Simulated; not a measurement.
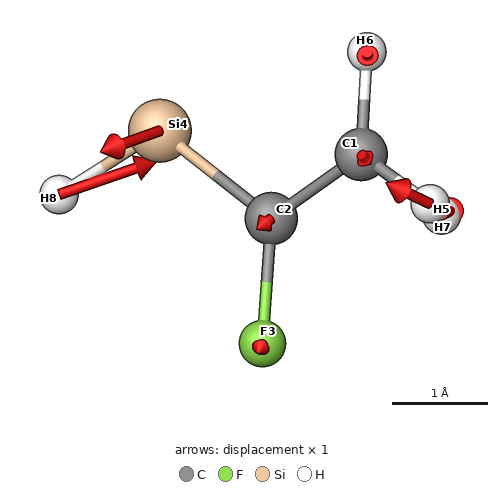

A relaxation of C$_{2}$H$_{4}$FSi (charge +1). The starting structure is drawn; red arrows show the displacements, at their true length. The two geometries are superimposed by the best rigid fit.

Style: ball-and-stick. Shown from a free direction.



All numbers below come from RKS PBE-D4/def2-SVP. Set-up: force threshold 0.03 eV/Å; at most 250 steps.

Q: What did the optimiser do to the structure, and how much energy did it gain?

A: The atom that moves furthest after the best rigid fit is H8 (1.11 Å). Largest moves by element: H 1.11 Å, Si 0.89 Å, C 0.22 Å, F 0.19 Å. Among the contacts that change: H5–H7 0.588 → 1.778 Å, C1–C2 1.343 → 1.461 Å, C2–Si4 1.806 → 1.915 Å, Si4–H8 1.472 → 1.544 Å. Bonds break, among them: H5–H7 (0.59 → 1.78 Å). Bond angles that change, for instance: H5–C1–H7 31.7° → 105.4°, C2–Si4–H8 121.9° → 83.3°, H6–C1–H7 123.9° → 110.6°. Among other motions, groups turn about C2–Si4 by about 90°. The energy falls by 578.5 kJ/mol in 14 geometry steps. The largest force component goes from 17 to 0.02 eV/Å. The run took 33 s on 2 threads of Intel Xeon Platinum 8259CL @ 2.50GHz, on a shared host.
